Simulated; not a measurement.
A series of calculations on C₂H₄FNO

Part 1: Relaxation

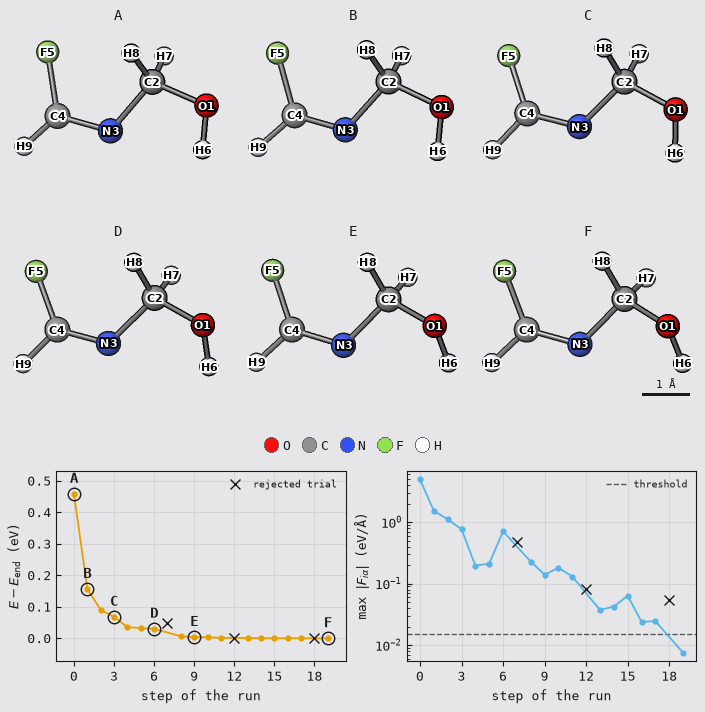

Frames of a relaxation of C2H4FNO, marked on the history of the run. A ball-and-stick model, seen from a free direction.

The run was meant to prepare an end point of a later path (torsion) calculation, from a guessed geometry; whether the relaxed structure still is that end point isn't judged here.

Method: RKS B3LYP/def2-SVP. Settings: no spin polarisation; force threshold 0.015 eV/Å; at most 40 steps.

What happens along the run?

The energy falls by 0.459 eV in 16 accepted moves (19 points after the start). Largest force component: 5 eV/Å at the start, 0.0075 eV/Å at the end. The line search rejected the trial steps at points 7, 12, 18 of the run, counted from 0. The largest moves after the best rigid fit, 0.34 Å, are those of O1 and F5. By element the largest moves are F 0.34 Å, O 0.34 Å, H 0.29 Å, N 0.11 Å, C 0.05 Å. Near-neighbour distances that change, for instance: C4–H9 1.019 → 1.097 Å, C4–F5 1.410 → 1.350 Å, C2–H7 1.071 → 1.112 Å, C2–H8 1.070 → 1.103 Å. Among the angles between lasting bonds that change: N3–C4–F5 115.3° → 124.4°, F5–C4–H9 119.1° → 111.1°, C2–N3–C4 118.1° → 122.3°. Among other motions, groups turn about O1–C2 by about 45°, C2–N3 by about 20°. From step 0 to 1: F5 moves most (0.12 Å), energy −0.302 eV. From step 1 to 3: F5 moves most (0.21 Å), energy −0.089 eV. From step 3 to 6: H7 moves most (0.14 Å), energy −0.038 eV. From step 6 to 9: H6 moves most (0.13 Å), energy −0.026 eV. From step 9 to 19: F5 moves most (0.14 Å), energy −0.004 eV.

Part 2: Relaxation

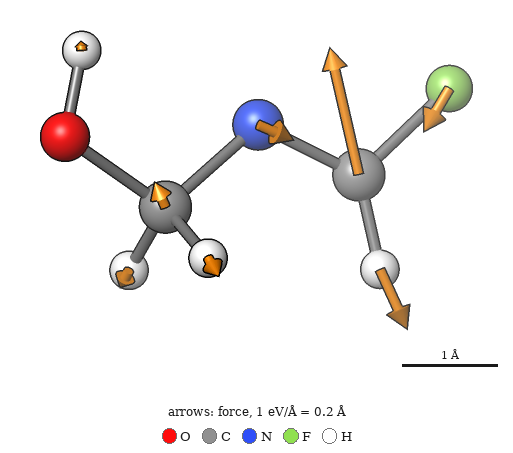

Starting geometry of C2H4FNO with the computed forces as orange arrows. Style: ball-and-stick. Shown at a tilt.

The run was meant to prepare an end point of a later path (torsion) calculation, from a guessed geometry; whether the relaxed structure still is that end point isn't judged here.

Method: RKS B3LYP/def2-SVP. (no spin polarisation; force threshold 0.015 eV/Å; at most 40 steps)

**Is this structure relaxed? If not, where do the atoms go?**

It isn't relaxed: the largest force vector, on a C atom, is 6.95 eV/Å. The final displacements have little in common with the starting forces (cosine between the two patterns 0.05). The largest move after the best rigid fit is that of an H atom, 0.67 Å. Largest moves by element: H 0.67 Å, O 0.47 Å, N 0.35 Å, F 0.22 Å, C 0.12 Å. Among the contacts that change: C–H 1.019 → 1.105 Å, C–F 1.410 → 1.330 Å, C–H 1.070 → 1.108 Å, C–N 1.276 → 1.248 Å. Bond angles that change, for instance: F–C–H 119.1° → 111.0°, N–C–F 115.3° → 121.2°, H–C–H 111.4° → 107.6°. Among other motions, groups turn about C–N by about 50°, C–O by about 50°. Over 17 accepted moves (18 points after the start) the energy falls by 52.0 kJ/mol. The largest force component goes from 4.8 to 0.0087 eV/Å. The line search rejected the trial step at point 7 of the run, counted from 0.

Part 3: Path

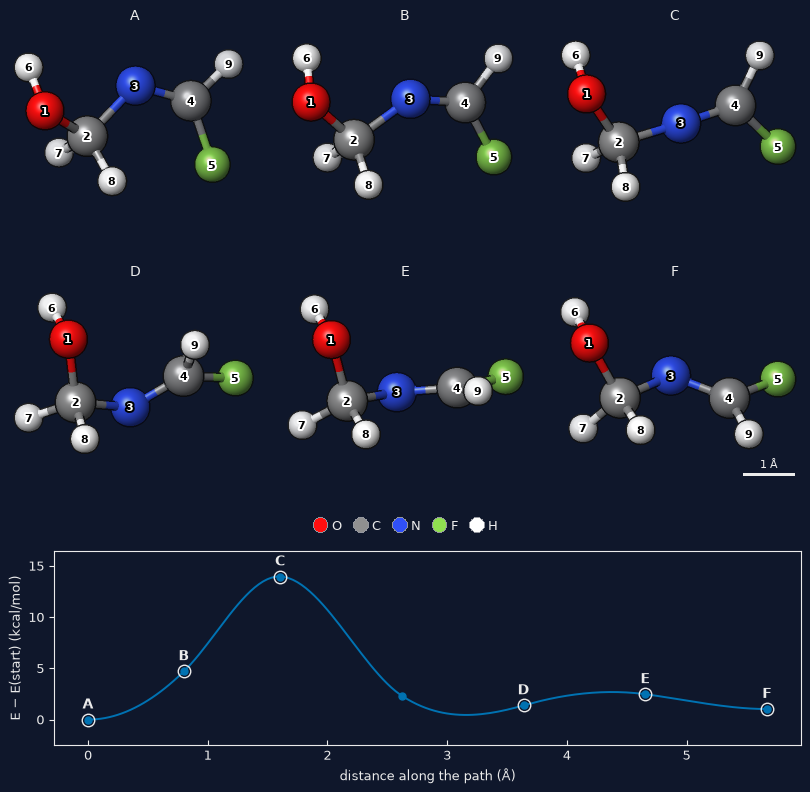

A nudged-elastic-band calculation for C$_{2}$H$_{4}$FNO. Images are numbered from 0 (start) to 6 (end). Frames A to F are images 0, 1, 2, 4, 5, 6. The picture is a ball-and-stick view, seen at a tilt.

These are results of RKS B3LYP/def2-SVP, not measurements. Set-up: 5 movable images; climbing image; force threshold 0.05 eV/Å; iteration limit 60; starting path through a guess of the saddle point.

Q: Describe the mechanism and the energy profile.

A: The highest point, image 2, lies 14.0 kcal/mol above the start and 12.9 kcal/mol above the end; the end is at +1.0 kcal/mol relative to the start. The profile has 2 maxima (images 2, 5) with a dip at image 4 (+1.4 kcal/mol), so the process runs in steps. The path has more than one stage, and so few images may leave a stage unresolved. No bond forms or breaks between the ends. Among the angles between lasting bonds that change up to the highest image: C2–N3–C4 122.3° → 177.7°, O1–C2–N3 111.0° → 116.1°. The band converged in 31 iterations. The largest component of the band force went from 12 to 0.044 eV/Å. The climbing image converged on the top of the path. Its vibrational analysis gives one imaginary mode (239i cm⁻¹), as a transition state must have.

Wall-clock times: B3LYP/def2-SVP relaxation (2 runs, 9 atoms), 38 to 39 s each; B3LYP/def2-SVP vibrational analysis, 66 s; B3LYP/def2-SVP path search (9 atoms), 4.6 min. They ran on one thread of Intel Xeon 6975P-C (Granite Rapids). Launch command: `dft run input.yaml --threads 1 --pin off --max-ram 2048MiB --backend cpu --events-out ev --progress --plain --runs-dir out`. Each time covers all that its run computed. The hosts were shared with other jobs. The program was a development build.
